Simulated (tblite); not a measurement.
**C3H9BCl (charge −1): geometry relaxation**

C3H9BCl, charge −1, SMILES [BH3-]C(C)CCl, computed with GFN2-xTB, R-SCC (tblite 0.8.0).

The geometry comes from this level: GFN2-xTB.

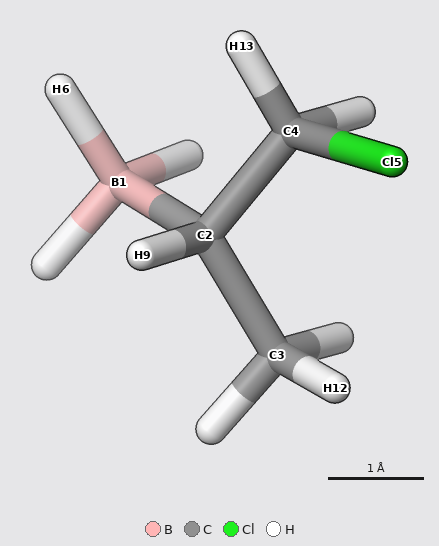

The starting structure (stick view, seen at a tilt; atoms are numbered from 1 in the order of the input). Bond lengths as drawn: B–C 1.69 Å, B–H 1.21 to 1.22 Å, C–C 1.48 to 1.52 Å, C–Cl 1.87 Å and C–H 1.09 to 1.10 Å.

### Input (xtb_job.py)
```python
"""GFN2-xTB geometry optimisation with ASE"""
import json
import numpy as np
from ase.io import read
from tblite.ase import TBLite
from ase.units import Hartree
from ase.units import Debye
from ase.optimize import FIRE

mol = read("molecule.xyz")
start = mol.get_positions()

mol.calc = TBLite(method="GFN2-xTB", charge=-1, multiplicity=1, verbosity=0)
opt = FIRE(mol, trajectory="opt.traj", logfile="-")
done = opt.run(fmax=0.02, steps=300)
print("converged:", done, "after", opt.nsteps, "steps")
print(f"Potential energy: {mol.get_potential_energy() / Hartree:.6f} Eh")
print(f"Dipole: {np.linalg.norm(mol.get_dipole_moment()) / Debye:.4f} D")
print("Charges:", np.round(mol.get_charges(), 4))
print("Final positions (angstrom):")
for a in mol:
    print(f"{a.symbol:<2} {a.x:12.6f} {a.y:12.6f} {a.z:12.6f}")
print(f"largest displacement {np.linalg.norm(mol.positions - start, axis=1).max():.4f} angstrom")
json.dump(dict(energy=mol.get_potential_energy(), forces=mol.get_forces().tolist(), dipole=mol.get_dipole_moment().tolist(), charges=mol.get_charges().tolist(),
               symbols=mol.get_chemical_symbols(), start=start.tolist(), final=mol.positions.tolist(), success=bool(done)), open("results.json", "w"))
```

### File molecule.xyz
```
14

B     -0.565390    -0.699890     1.311360
C      0.032370     0.387890     0.168450
C      1.452590     0.044170    -0.261100
C     -0.909340     0.340620    -0.966290
Cl    -0.541370     1.542920    -2.352590
H     -1.679890    -0.352400     1.653750
H     -0.612590    -1.817030     0.831930
H      0.182500    -0.684250     2.264650
H      0.029300     1.392460     0.608220
H      2.119720     0.080160     0.598210
H      1.484010    -0.965150    -0.671040
H      1.829570     0.737390    -1.021690
H     -1.923230     0.611800    -0.684290
H     -0.898240    -0.618680    -1.479560
```

Hardware: 1 thread of Intel Xeon @ 2.50GHz (Skylake/Cascade Lake), 189 GiB of memory available, shared host.

Launch command:
```bash
python xtb_job.py
```

### Output
```
Step     Time          Energy          fmax
FIRE:    0 19:57:38     -462.820956        0.010925
converged: True after 0 steps
Potential energy: -17.008357 Eh
Dipole: 2.3031 D
Charges: [ 0.1931 -0.0896 -0.0719  0.0593 -0.3662 -0.2596 -0.2585 -0.2413 -0.0204
  0.0048  0.0052 -0.0064  0.0261  0.0253]
Final positions (angstrom):
B     -0.565390    -0.699890     1.311360
C      0.032370     0.387890     0.168450
C      1.452590     0.044170    -0.261100
C     -0.909340     0.340620    -0.966290
Cl    -0.541370     1.542920    -2.352590
H     -1.679890    -0.352400     1.653750
H     -0.612590    -1.817030     0.831930
H      0.182500    -0.684250     2.264650
H      0.029300     1.392460     0.608220
H      2.119720     0.080160     0.598210
H      1.484010    -0.965150    -0.671040
H      1.829570     0.737390    -1.021690
H     -1.923230     0.611800    -0.684290
H     -0.898240    -0.618680    -1.479560
largest displacement 0.0000 angstrom
```

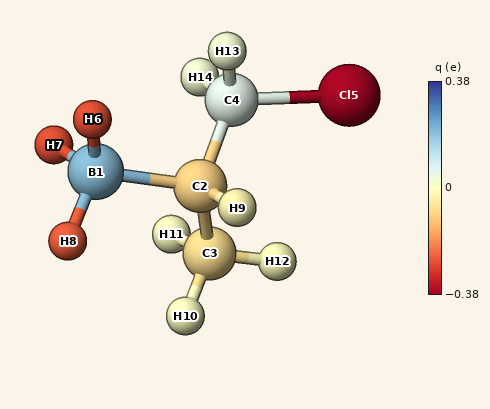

Mulliken charges, as the colour of each atom (ball-and-stick view, seen at a tilt; atoms are numbered from 1 in the order of the input). By element: B +0.19, C −0.09 to +0.06, Cl −0.37 and H −0.26 to +0.03 e.

### Results in brief

```csv
quantity,value
outcome,converged
total energy,−17.008356 hartree
largest force,0.011 eV/Å
wall time,1.7 s
peak memory,0.11 GiB
```

### Remarks

Settings noted for this run: optimiser.
